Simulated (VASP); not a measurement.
# The band structure of InSe monolayer, by element

InSe monolayer; a = 4.022 Å in the plane. Calculated in VASP with the r²SCAN functional (a plane-wave cutoff of 350 eV and 9 × 9 × 1 k-points). The size of the dots shows how much of each state lies on each element, as shares of the weight projected on atoms.

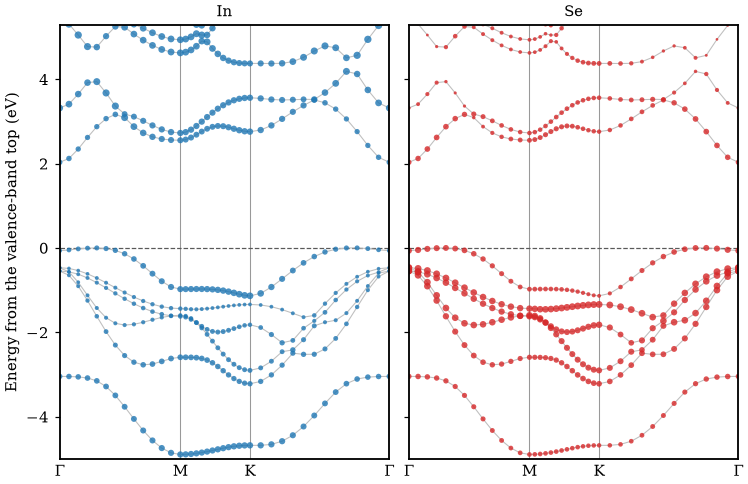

At the valence-band top, between Γ and K (about 23 % of the way from Γ), 59 % of the weight lies on Se and 41 % on In. At the conduction-band bottom, at Γ, 51 % of the weight lies on In and 49 % on Se. Along this path the valence-band top lies between Γ and K (about 23 % of the way from Γ) and the conduction-band bottom at Γ. That makes an indirect gap of 2.03 eV. Vertical transitions start at 2.10 eV, at Γ. Another maximum, between Γ and M (about 31 % of the way from Γ), lies only 1 meV lower. Spin–orbit coupling is left out.

Run time: 45 s on 4 MPI ranks of Intel Xeon 6975P-C (Granite Rapids), shared host (VASP, SCF and bands, r2SCAN+rVV10, InSe, 4 atoms, k-mesh 9×9×1, cutoff 350 eV).
